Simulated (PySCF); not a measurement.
**Spin–spin coupling calculation of C3H13AlBN**

System: C3H13AlBN.
Method: B3LYP/pcSseg-0 indirect spin-spin coupling, non-relativistic, gas phase (PySCF 2.14.0).

The run did not end well. The geometry comes from this level: GFN2-xTB.

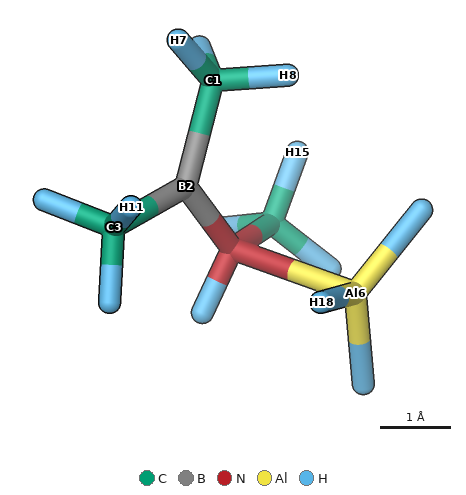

**Figure 1.** The structure as given in the input (stick view, seen at a tilt; atoms are numbered from 1 in the order of the input). Sticks mark near contacts.

Input file:
```
{"job": {"kind": "j", "xc": "B3LYP", "basis": "pcSseg-0", "scf": {"diis": false, "max_cycle": 73}}, "charge": 0, "multiplicity": 1}
C      1.193494    -1.043334     1.082438
B      0.857086     0.046058    -0.005075
C      1.814376     1.262546    -0.304590
N     -0.398933    -0.022208    -0.694232
C     -1.146813    -1.247762    -0.940095
Al    -1.821385     1.008934     0.506582
H      2.127572    -0.856132     1.604585
H      0.392371    -1.037915     1.824864
H      1.241213    -2.054661     0.681208
H      1.378906     1.995537    -0.981604
H      2.081470     1.782149     0.613603
H      2.754627     0.925256    -0.741073
H     -0.467132     0.592061    -1.503035
H     -0.834396    -1.722150    -1.873822
H     -0.994452    -1.941723    -0.118078
H     -2.218480    -1.018339    -0.996389
H     -2.214101    -0.130842     1.513969
H     -0.964725     2.204085     1.038974
H     -2.790500     1.267689    -0.715693
```

The first line tells a small driver script what to run in PySCF; the rest is the geometry in Å.

Command:
```bash
OMP_NUM_THREADS=1 python <driver script> task.json out
```

The program's output:
```
final grid: 137552 points
cycle   1  E = -443.4881929745  dE =  1.229e-01  |g| = 4.337e-01  |ddm| = 3.789e+00
cycle   2  E = -443.4876731055  dE =  5.199e-04  |g| = 4.433e-01  |ddm| = 9.665e-01
cycle   3  E = -443.4706719579  dE =  1.700e-02  |g| = 5.314e-01  |ddm| = 9.544e-01
cycle   4  E = -443.4481306474  dE =  2.254e-02  |g| = 5.859e-01  |ddm| = 1.110e+00
cycle   5  E = -443.4145425931  dE =  3.359e-02  |g| = 7.206e-01  |ddm| = 1.268e+00
cycle   6  E = -443.3735725163  dE =  4.097e-02  |g| = 7.822e-01  |ddm| = 1.499e+00
cycle   7  E = -443.3114518671  dE =  6.212e-02  |g| = 9.806e-01  |ddm| = 1.708e+00
cycle   8  E = -443.2378714788  dE =  7.358e-02  |g| = 1.041e+00  |ddm| = 2.034e+00
cycle   9  E = -443.1239529657  dE =  1.139e-01  |g| = 1.334e+00  |ddm| = 2.302e+00
cycle  10  E = -442.9913121816  dE =  1.326e-01  |g| = 1.381e+00  |ddm| = 2.770e+00
[... 53 cycles left out ...]
cycle  64  E = -291.6390961118  dE = -5.519e+01  |g| = 7.288e+00  |ddm| = 1.079e+02
cycle  65  E = -236.4536643813  dE =  5.519e+01  |g| = 6.970e+00  |ddm| = 1.079e+02
cycle  66  E = -291.6390961117  dE = -5.519e+01  |g| = 7.288e+00  |ddm| = 1.079e+02
cycle  67  E = -236.4536643813  dE =  5.519e+01  |g| = 6.970e+00  |ddm| = 1.079e+02
cycle  68  E = -291.6390961117  dE = -5.519e+01  |g| = 7.288e+00  |ddm| = 1.079e+02
cycle  69  E = -236.4536643813  dE =  5.519e+01  |g| = 6.970e+00  |ddm| = 1.079e+02
cycle  70  E = -291.6390961118  dE = -5.519e+01  |g| = 7.288e+00  |ddm| = 1.079e+02
cycle  71  E = -236.4536643813  dE =  5.519e+01  |g| = 6.970e+00  |ddm| = 1.079e+02
cycle  72  E = -291.6390961117  dE = -5.519e+01  |g| = 7.288e+00  |ddm| = 1.079e+02
cycle  73  E = -236.4536643813  dE =  5.519e+01  |g| = 6.970e+00  |ddm| = 1.079e+02
SCF not converged, last energy = -236.4536643813
```

What the run reported:

```csv
quantity,value
outcome,not converged
total energy,−236.453664 hartree
HOMO,−54.34 eV
LUMO,−50.55 eV
dipole moment,398.70 D
hardware,"1 CPU thread, shared host"
wall time,25 s
peak memory,0.62 GiB
```

Diagnosis:

Some settings of this run were drawn to be unusual or wrong. The run did not converge. At least one of its steps failed, so the values that rest on that step are not results.

Hardware used: one thread of Arm Neoverse V1. The machine was shared with other jobs.
